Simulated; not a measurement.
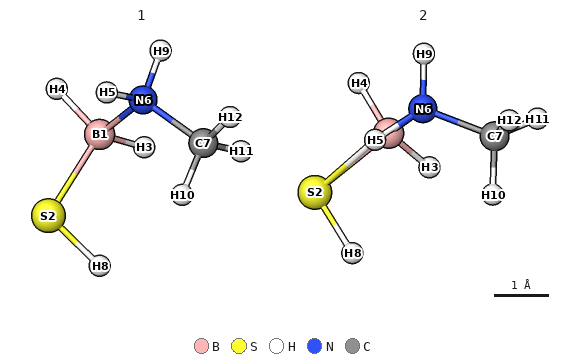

Two geometries of CH$_{8}$BNS (started from a transition state, displaced along its imaginary mode), drawn at one scale. One is the start of a relaxation, the other its converged end. Style: ball-and-stick. Shown at a tilt.

The calculation used RKS PBE0-D4/def2-TZVP. (force threshold 0.005 eV/Å; at most 200 steps)

Question: Which of the two is the end point?

Answer: Structure 1 is the relaxed one. The energy falls by 21.2 kcal/mol in 14 accepted moves (15 points after the start). Largest force component: 1.9 eV/Å at the start, 0.0022 eV/Å at the end. The line search rejected the trial step at point 12 of the run, counted from 0. The largest move after the best rigid fit is that of H5, 0.99 Å. Largest moves by element: H 0.99 Å, S 0.54 Å, C 0.24 Å, N 0.18 Å, B 0.16 Å. Near-neighbour distances that change, for instance: S2–H5 1.734 → 2.900 Å, H5–N6 1.110 → 1.017 Å, B1–S2 1.956 → 1.892 Å, B1–N6 1.618 → 1.633 Å. Among the angles between lasting bonds that change: B1–N6–H5 77.6° → 106.9°, S2–B1–N6 93.4° → 108.4°, H5–N6–H9 120.8° → 107.1°. Among other motions, groups turn about B1–N6 by about 45°.

Timing: the PBE0-D4/def2-TZVP run behind this (12 atoms in its input) needed 37 s (wall time) on 4 threads (processor not recorded). The program was a development build.
